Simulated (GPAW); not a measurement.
# Charge redistribution in Cu₂Ni

Cu₂Ni (space group P6̄m2, No. 187); a = 2.530 Å and c = 12.581 Å. The map shows the electron density less that of free, spherical, neutral atoms set at the same places, in a plane through a Cu atom and its nearest neighbour. It comes from a PBE density from GPAW (a 450 eV cutoff and 10 × 10 × 2 k-points). The geometry is the one relaxed with PBE. The run is spin-polarised and started ferromagnetic. Red marks more electrons than in the free atoms, blue fewer; grey discs hide the 0.65 Å about each nucleus in or near the plane.

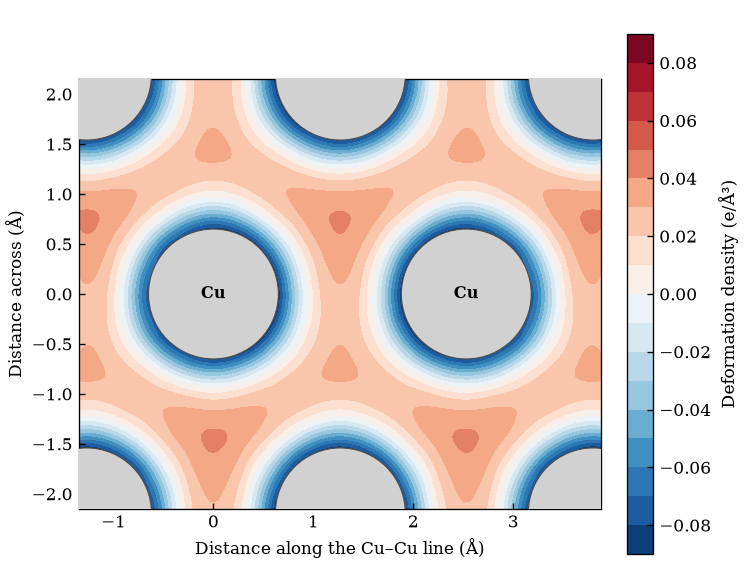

The two atoms are 2.53 Å apart, and the deformation density between them is highest about halfway, at 0.030 e/Å³. There is no strong ridge between the nuclei, as is usual for metals, whose bonding electrons are spread over the whole crystal. Summed over the region nearest to each atom, the charges are Ni −0.15 e and Cu +0.08 e (positive: electrons lost). In the whole cell, more than half an ångström from the nuclei, the deformation density runs from −0.183 to 0.173 e/Å³. The run says nothing on whether this crystal structure is the stable one.

Values given without a source come from calculations.

Cost of the run (GPAW, SCF and density, PBE, spin-polarised, Cu2Ni, 6 atoms, k-mesh 10×10×2, cutoff 450 eV): 49 s of wall time on 4 MPI ranks of Arm Neoverse V2, shared host.
